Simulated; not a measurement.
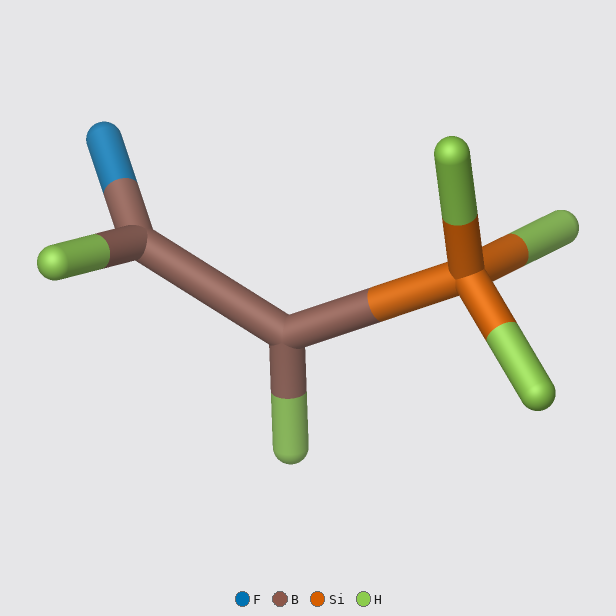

Computed geometry: PBE0-D4/def2-TZVP optimisation. No frequency run is at hand to confirm it as a minimum. Method: RKS PBE0-D4/def2-TZVPP.

What does the calculation give?

The species is B2FH5Si.
- HOMO energy (Kohn–Sham orbital): −8.00 eV
- LUMO energy (Kohn–Sham orbital): −2.65 eV
- HOMO–LUMO gap: 5.35 eV
- dispersion correction: −11.6 kJ/mol

Run time: the PBE0-D4/def2-TZVPP run behind this (9 atoms in its input) took 2.9 s on 2 threads of Arm Neoverse V1. The host was shared with other jobs. The program was a development build.
